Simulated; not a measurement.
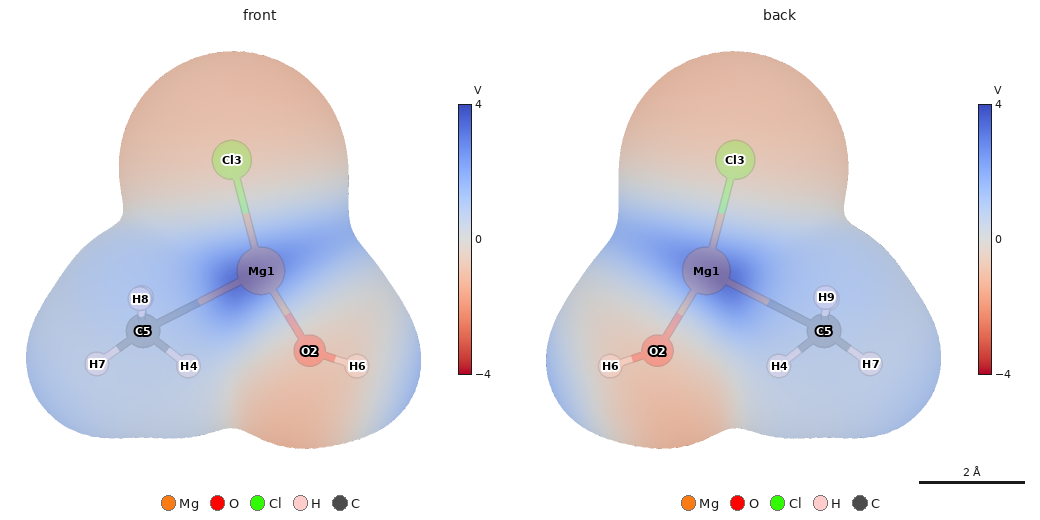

CH$_{5}$ClMgO. The molecular electrostatic potential painted on the density surface at 0.001 e/bohr³, seen from the front and from behind; red is negative and blue positive.

The reactant side of a reaction path; geometry: PBE0-D4/def2-TZVP.

These are results of an electronic-structure code, RKS PBE0-D4/def2-TZVPP, not measurements.

```tsv
atom	x (Å)	y (Å)	z (Å)
Mg	0.1950	-1.2655	0.0620
O	0.9336	-0.8827	1.6477
Cl	-0.5457	-2.3295	-1.7070
H	0.1186	0.9803	0.4940
C	-0.3815	1.1378	-0.4703
H	1.3538	-1.3264	2.3764
H	-0.5630	2.2077	-0.5558
H	0.2412	0.8426	-1.3200
H	-1.3520	0.6358	-0.5271
```

**Where is the surface potential most negative and most positive?**

The most negative region (about −1.2 V, or −28 kcal/mol for a unit charge) lies over O2, the most positive (about +3.2 V, or +74 kcal/mol for a unit charge) over Mg1. O2 is a likely acceptor of a hydrogen bond.

Cost: the PBE0-D4/def2-TZVPP run behind this (9 atoms in its input) took 2.1 s of wall time on 4 threads of Arm Neoverse V1. Command: `dft run in.yaml --threads 4 --pin off --events-out ev --progress --plain --max-ram 9574MiB`. The host was shared, so the time is rough. The program was a development build.
